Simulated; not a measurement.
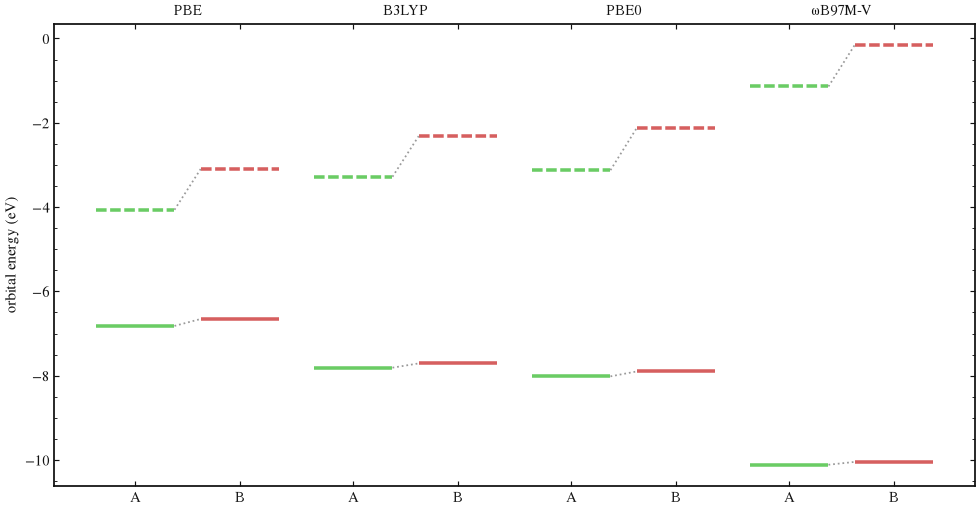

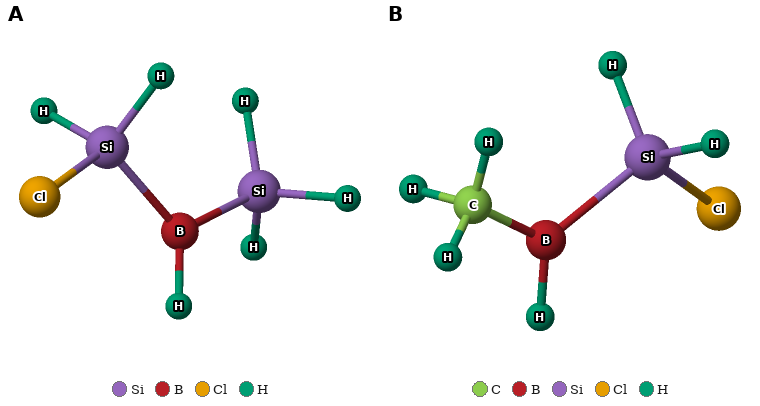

One change: A, BSi₂H₆Cl (SMILES [SiH3]B[SiH2]Cl), becomes B, CH₆BClSi (SMILES CB[SiH2]Cl). SiH₃ on B is replaced by CH₃. HOMO (solid) and LUMO (dashed) computed in def2-TZVPP at PBE0-D4/def2-TZVP geometries, both minima by their frequencies, gas phase.

**What does the change do to HOMO and LUMO?**

PBE: the HOMO rises by 0.16 eV, the LUMO rises by 0.97 eV, and the separation goes from 2.75 to 3.56 eV. B3LYP: the HOMO rises by 0.10 eV, the LUMO rises by 0.96 eV, and the separation goes from 4.53 to 5.39 eV. PBE0: the HOMO rises by 0.12 eV, the LUMO rises by 1.00 eV, and the separation goes from 4.89 to 5.77 eV. ωB97M-V: the HOMO rises by 0.07 eV, the LUMO rises by 0.98 eV, and the separation goes from 8.98 to 9.89 eV.

**Do the functionals agree on the effect?**

They agree on the direction for both levels; the HOMO shift lies between 0.07 and 0.16 eV and the LUMO shift between 0.96 and 1.00 eV, while the separations themselves differ by up to 6.3 eV between functionals.

Note: one conformer of each flexible molecule.
